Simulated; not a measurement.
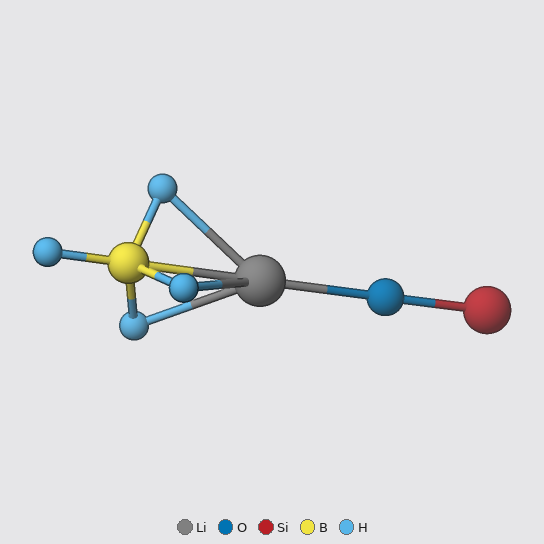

The picture shows a molecular structure as a ball-and-stick model.

The computed structure is the end point of a PBE0-D4/def2-TZVP optimisation. No frequency run is at hand to confirm it as a minimum.

> Which formula does it have?

BH₄LiOSi, 8 atoms: 1 boron, 4 hydrogen, 1 lithium, 1 oxygen and 1 silicon.

> How many bonds of each kind are drawn?

4 B–H, 3 Li–H, 1 Li–O, 1 O–Si, 1 B–Li. Sticks follow a distance rule.

Timing: the PBE0-D4/def2-TZVP run behind this (8 atoms in its input) took 22 s of wall time on 2 threads of Arm Neoverse V2. The host was shared, so the time is rough. The program was a development build.
